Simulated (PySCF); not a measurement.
## Electronic structure of C$_{4}$H$_{9}$NSi$_{2}$ (SMILES N#CC[SiH]1C[SiH2]C1) in real space

| atom | x (Å) | y (Å) | z (Å) |
| --- | --- | --- | --- |
| N | 3.7276 | 0.4809 | -1.0754 |
| C | 2.8543 | -0.1348 | -0.6640 |
| C | 1.7491 | -0.8647 | -0.1399 |
| Si | 0.4493 | 0.3371 | 0.6044 |
| C | -0.6231 | 1.1865 | -0.7353 |
| Si | -2.1597 | 0.1265 | -0.2720 |
| C | -1.1144 | -0.6291 | 1.1529 |
| H | 1.3015 | -1.4527 | -0.9416 |
| H | 2.1117 | -1.5494 | 0.6270 |
| H | 1.0999 | 1.1886 | 1.6044 |
| H | -0.2714 | 1.0810 | -1.7583 |
| H | -0.7651 | 2.2507 | -0.5693 |
| H | -3.3267 | 0.8929 | 0.1630 |
| H | -2.5413 | -0.8433 | -1.3012 |
| H | -1.0339 | -1.7129 | 1.1526 |
| H | -1.4653 | -0.3484 | 2.1415 |

Geometry: GFN2-xTB.

All numbers below come from PBE0/pcSseg-1, SCF density, gas phase, non-relativistic in PySCF.

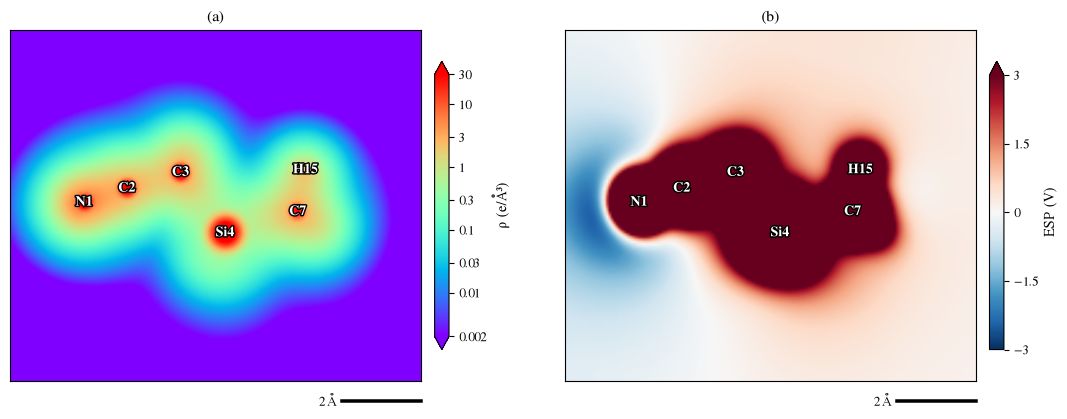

Figure 1. (a) total electron density; (b) electrostatic potential on the plane of atoms C2, C3 and Si4.

Q: What does the map show?

A:
- The plane passes through N, C, Si and H nuclei.
- C–N (1.14 Å): ρ at the midpoint is about 3.6 e/Å³.
- C–C (1.42 Å): ρ at the midpoint is about 1.9 e/Å³.
- C–Si (1.92 Å): ρ at the midpoint is about 0.88 e/Å³.
- C–H (1.09 Å): the density is about 1.9 e/Å³ at the midpoint.
- In this plane, outside the dense part of the molecule, the potential is most negative (−2.4 V) near N1.

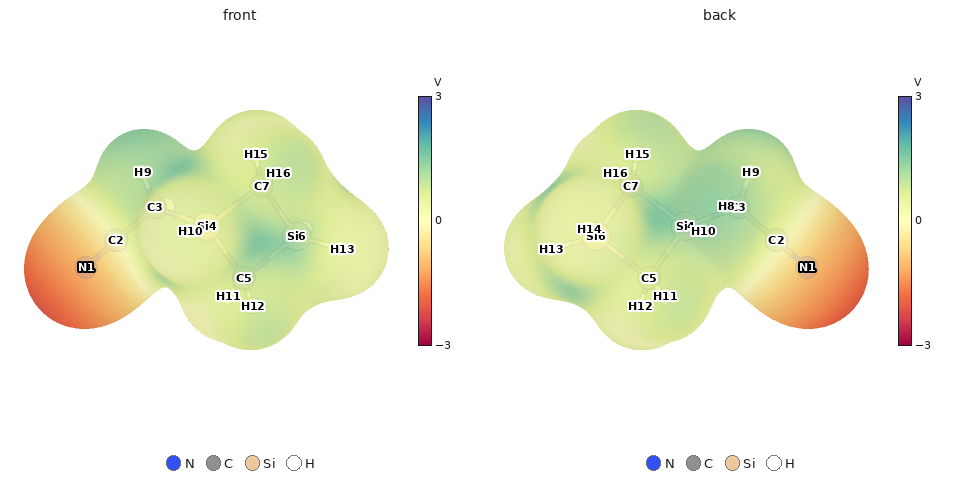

Figure 2. The electrostatic potential painted on the density surface at 0.002 e/bohr³, seen from the front and from behind; the colour scale runs from red (negative) to blue (positive).

Q: Describe the electrostatic potential map.

A: The most negative region (about −2.0 V) lies over N1, the most positive (about +1.5 V) over Si4 and Si6. N1 is a likely acceptor of a hydrogen bond.

The PBE0/pcSseg-1 NMR shielding run behind this (16 atoms in its input) took 56 s (wall time) on one thread of Arm Neoverse N1, with a peak memory of 0.95 GiB. The host was shared with other jobs, which can slow a run.
